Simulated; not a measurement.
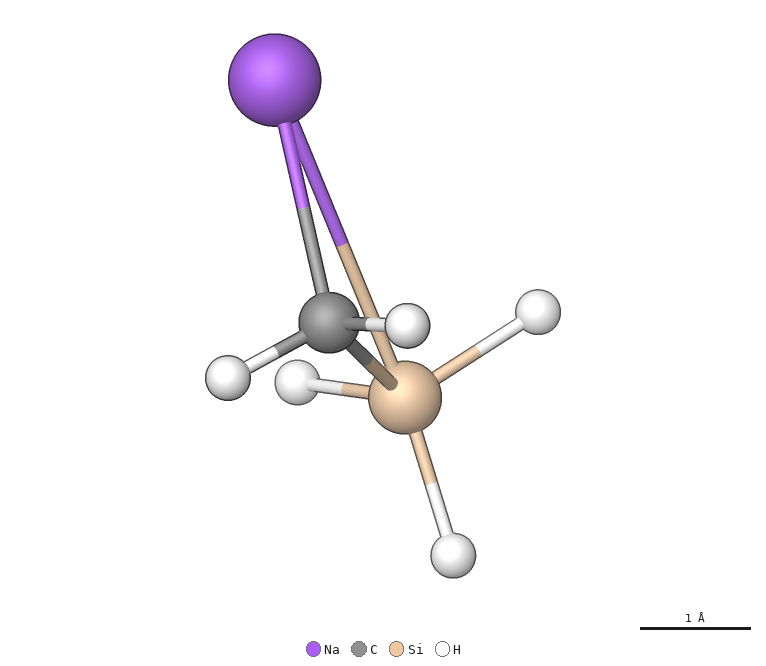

Rendered structure (ball-and-stick style).

The computed structure is the end point of a PBE0-D4/def2-TZVP optimisation. No frequency run is at hand to confirm it as a minimum.

Describe the molecule.

The molecule is CH5NaSi. This geometry has Cs symmetry. Coordination, clear cases only: 1 C tetrahedral.

Timing: a run of the PBE0-D4/def2-TZVP calculation behind this (8 atoms in its input) needed 18 s of wall time on 2 threads of Arm Neoverse V2. The host was shared with other jobs. The program was a development build.
